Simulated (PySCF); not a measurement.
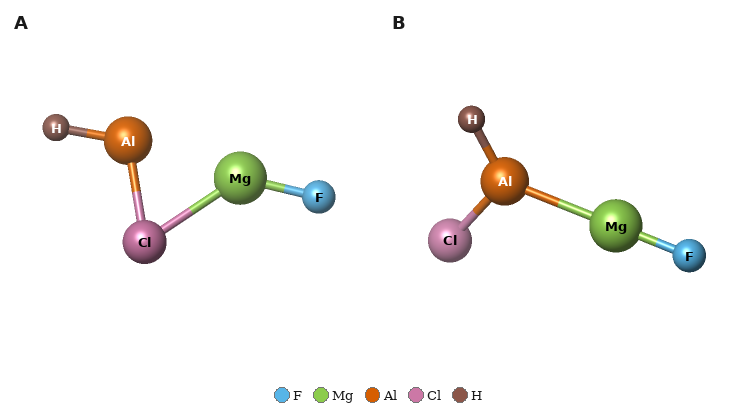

2 stationary structures of one formula. Geometries: PBE-D4/def2-SVP. Electronic energies: PBE-D4/def2-SVP (PySCF 2.14.0), without zero-point energy. No frequency run is at hand to confirm each as a minimum.

### Which is lowest in energy, and by how much?

B is lowest (Cs); A lies 2.3 kcal/mol above it (Cs).

Timing: of two timed runs behind this (inputs of 5 atoms), the shorter needed 47 s of wall time and the longer 76 s, on 2 threads of Intel Xeon at 2.6 GHz. The hosts were shared, so the times are rough.
